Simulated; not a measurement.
# Ta/ScN/Ta, plane by plane

A film of ScN between Ta on both sides, with empty space beyond the electrodes. The atoms were relaxed with PBE.

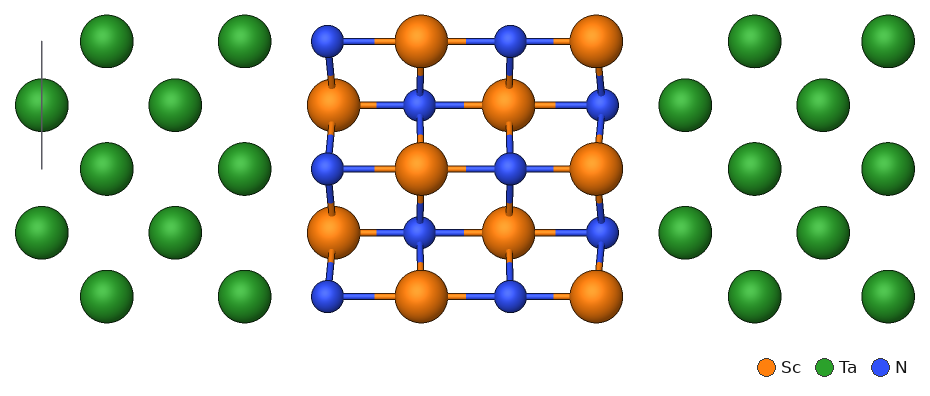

ScN has the rock-salt structure here. Left to right the picture shows four planes of Ta, four planes that hold Sc and N, and four planes of Ta. From its first to its last plane the ScN film measures 6.73 Å. On both sides the electrode's nearest plane stands 2.15 Å away. The film's planes are no longer flat: the atoms of one plane differ in height by up to 0.15 Å. To share one net in the plane, the materials are stretched (+) or compressed (−) along the interface: Ta by −3.4 %.

| plane | atoms | distance to the next (Å) |
| --- | --- | --- |
| 1 | 1 Ta | 1.63 |
| 2 | 1 Ta | 1.72 |
| 3 | 1 Ta | 1.74 |
| 4 | 1 Ta | 2.15 |
| 5 | 1 N and 1 Sc | 2.25 |
| 6 | 1 N and 1 Sc | 2.23 |
| 7 | 1 N and 1 Sc | 2.25 |
| 8 | 1 N and 1 Sc | 2.15 |
| 9 | 1 Ta | 1.74 |
| 10 | 1 Ta | 1.72 |
| 11 | 1 Ta | 1.63 |
| 12 | 1 Ta |  |

The run (relaxation of atoms, PBE, ScTa2N, 16 atoms, k-mesh 8×8×1, cutoff 420 eV) took 71 s on 4 threads of Arm Neoverse V2, shared host.
